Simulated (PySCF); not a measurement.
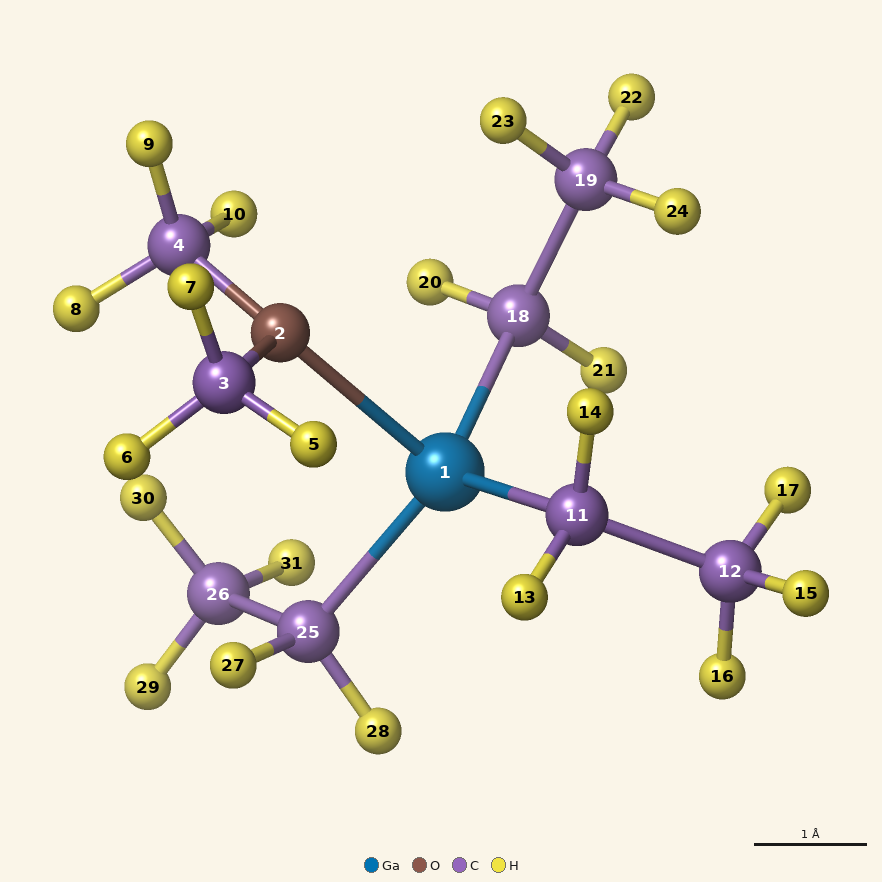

Atoms carry their numbers in the input. The geometry was computed by an optimisation with PBE0-D3(BJ)/def2-SVP. No frequency run is at hand to confirm it as a minimum.

Which atoms are bonded, and how long are the bonds? Leave out bonds to hydrogen.

```
   bond  length (Å)
 Ga1–O2       2.203
Ga1–C11       2.000
Ga1–C18       1.996
Ga1–C25       1.997
  O2–C3       1.409
  O2–C4       1.409
C11–C12       1.529
C18–C19       1.526
C25–C26       1.526
```

The PBE0-D3(BJ)/def2-SVP geometry optimisation behind this (31 atoms in its input) needed 6.9 min (wall time) on 2 threads of Intel Xeon 6975P-C, with a peak memory of 2 GiB. The host was shared with other jobs.
